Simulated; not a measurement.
# 57SiO₂–27Al₂O₃–16BaO (mol %) glass: a cell of the computed structure

A 57SiO₂–27Al₂O₃–16BaO (mol %) glass at 2.89 g/cm³. 149 atoms were melted at 4000 K with the pair potential of Pedone and co-workers (2006) and cooled to 300 K at 25 K/ps. After that the atoms were relaxed with PBE in the fixed cell. The density is an input, not a result. The frame is the periodic cell; solids at its faces reach over the edge.

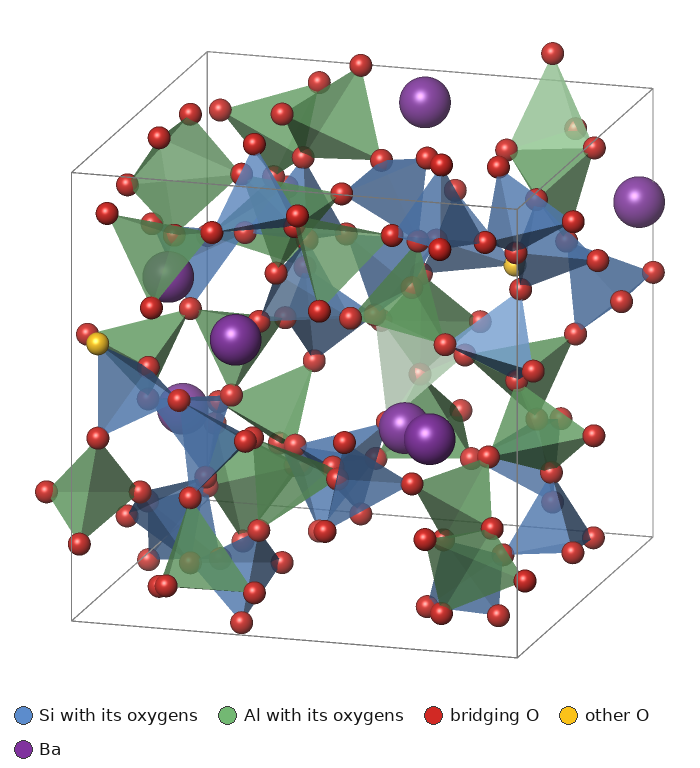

Each solid has a Si or Al atom inside and that atom's oxygens at its corners. 91 of the 93 oxygens (red) bridge: they belong to two or more such atoms. The other 2 (yellow) don't. Of the 114 pairs of neighbouring polyhedra, 109 share a corner and 5 an edge.

Run time: 5 min on 8 threads of AMD EPYC 7B13 (Zen 3), shared host (relaxation of atoms, PBE, Ba7Al24Si25O93, 149 atoms, k-mesh 1×1×1, cutoff 420 eV).
